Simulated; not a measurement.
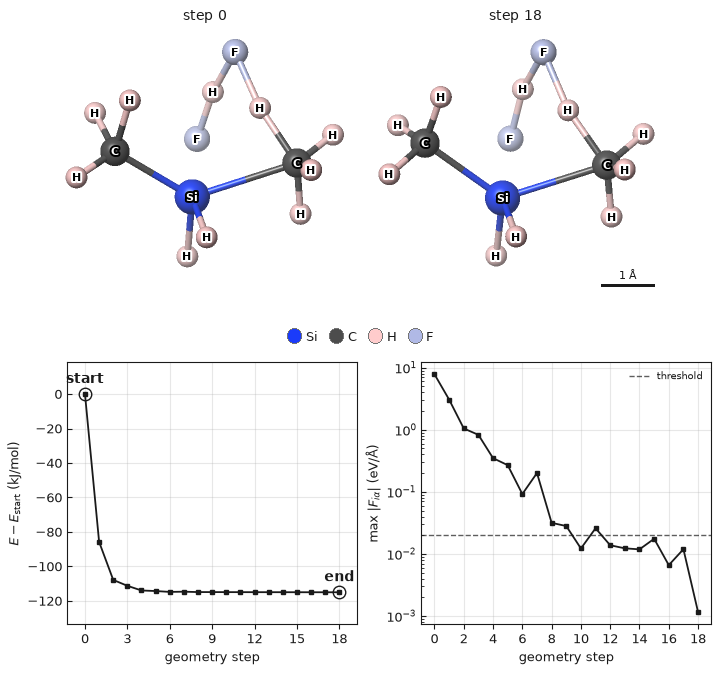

First and last geometry of a saddle-point search of C2H10F2Si, with the history of the run. The picture is a ball-and-stick view, seen at a tilt.

All numbers below come from RKS PBE0-D4/def2-SVP.

Input file:
```yaml
crystal:
  periodic: [false, false, false]
  atoms:
    - {symbol: Si, position_ang: [-0.676984, 0.313389, -0.487169]}
    - {symbol: C, position_ang: [0.427193, -1.477170, -0.720827]}
    - {symbol: H, position_ang: [-1.814375, -0.494905, -0.720242]}
    - {symbol: H, position_ang: [-0.730161, 1.058951, -1.778863]}
    - {symbol: C, position_ang: [-1.108394, 1.149811, 1.029521]}
    - {symbol: H, position_ang: [1.605666, 0.561762, 0.370779]}
    - {symbol: F, position_ang: [1.346871, 1.232736, -0.474438]}
    - {symbol: H, position_ang: [0.925922, -0.872186, 0.307788]}
    - {symbol: F, position_ang: [1.715355, -0.298801, 1.138887]}
    - {symbol: H, position_ang: [1.415529, -1.777663, -0.812005]}
    - {symbol: H, position_ang: [-0.270432, -2.297293, -0.479763]}
    - {symbol: H, position_ang: [0.238817, -1.132530, -1.756658]}
    - {symbol: H, position_ang: [-2.038281, 1.525079, 1.141464]}
    - {symbol: H, position_ang: [-0.195568, 1.913672, 1.376405]}
    - {symbol: H, position_ang: [-0.799952, 0.493430, 1.939256]}
basis:
  gaussian: {orbitals: def2-SVP}
hamiltonian: {xc: pbe0, dispersion: d4}
saddle:
  f_tol: 0.02
  max_steps: 40
  mode_guess:
    - [0.0976, 0.2200, 0.0131]
    - [0.1357, -0.1421, 0.0546]
    - [0.1901, 0.0287, 0.0404]
    - [-0.0206, 0.0445, -0.0859]
    - [0.0055, 0.0572, 0.0261]
    - [-0.0808, -0.2209, 0.1596]
    - [-0.2976, -0.1584, -0.0610]
    - [-0.3556, -0.1252, -0.4427]
    - [0.2810, 0.3233, 0.1718]
    - [0.1010, -0.1572, -0.0814]
    - [-0.0016, -0.0562, 0.0113]
    - [-0.0213, 0.1368, 0.1423]
    - [-0.0187, -0.0130, -0.0301]
    - [-0.0129, 0.0617, 0.0943]
    - [-0.0019, 0.0009, -0.0124]
```

Launched with:
```bash
dft run in.yaml --threads 8 --pin off --events-out ev --progress --plain --max-ram 19148MiB
```

Read the history and describe the run.

Answer. It converged. Over 18 geometry steps the energy falls by 115.0 kJ/mol. The largest force component goes from 7.8 to 0.0012 eV/Å. H14 moves most after the best rigid fit: 0.29 Å. By element the largest moves are H 0.29 Å, C 0.19 Å, F 0.16 Å, Si 0.04 Å. Some distances before and after: C5–H14 1.240 → 1.098 Å, Si1–F7 2.223 → 2.098 Å, Si1–H3 1.415 → 1.510 Å, C5–H13 1.009 → 1.101 Å. Among the angles between lasting bonds that change: H14–C5–H15 86.2° → 108.3°, Si1–C5–H13 119.4° → 108.2°, H3–Si1–H4 96.6° → 102.8°. Cost: 4.6 min on 8 threads of Intel Xeon @ 2.50GHz (shared host).

```csv
step,"E − E(0), kJ/mol","largest force component, eV/Å"
0,0.00,7.8382
1,-85.75,3.0670
2,-107.83,1.0505
3,-111.24,0.8292
4,-113.95,0.3493
5,-114.27,0.2694
6,-114.78,0.0923
7,-114.65,0.2011
8,-114.88,0.0317
9,-114.89,0.0282
10,-114.91,0.0123
11,-114.92,0.0259
12,-114.94,0.0138
13,-114.95,0.0123
14,-114.95,0.0119
15,-114.97,0.0176
16,-114.98,0.0066
17,-114.99,0.0119
18,-114.99,0.0012
```
